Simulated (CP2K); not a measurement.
# Core excitations of 2-methylpyrimidine at the C K edge

The C K edge of one free molecule of 2-methylpyrimidine (C₅H₆N₂), computed by linear-response time-dependent DFT in CP2K (PBE with 45 % exact exchange, aug-cc-pVDZ basis) at a relaxed geometry; the core level is corrected by the GW2X method. Each line is drawn as a Gaussian of 0.6 eV full width. Dashed lines mark the ionisation thresholds.

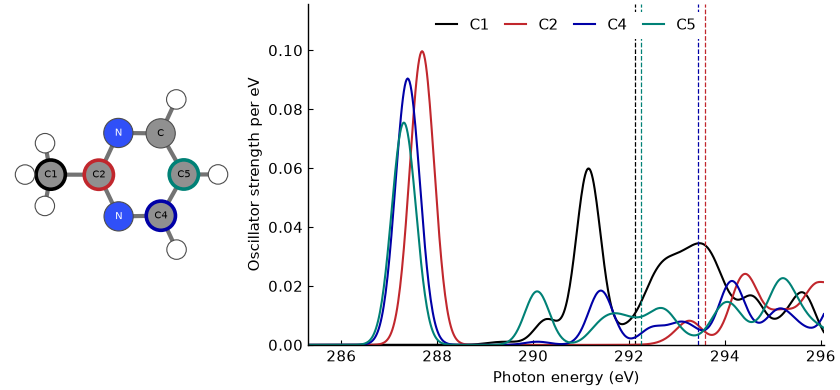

The first maxima lie at 287.3 eV for C5 (bonded to two C and H), 287.4 eV for C4 (bonded to C, N and H), 287.7 eV for C2 (bonded to C and two N) and 290.3 eV, a weak one, for C1 (bonded to C and three H). The level of C2 is the deepest: its ionisation energy, 293.6 eV, exceeds that of C1 by 1.4 eV. C4 stands for two atoms with the same bonds; the curves are for one atom. Against measured spectra such C 1s lines come out up to 2.5 eV too high, by how much varies from molecule to molecule. Vibrations aren't included. Past the threshold the finite basis replaces the continuum by separate lines, which shouldn't be read one by one.

Measured cost: 50 s on 2 threads of Arm Neoverse V1, shared host (CP2K, core-level spectrum, PBEh(45%), all-electron, C5H6N2, 13 atoms, basis aug-cc-pVDZ).
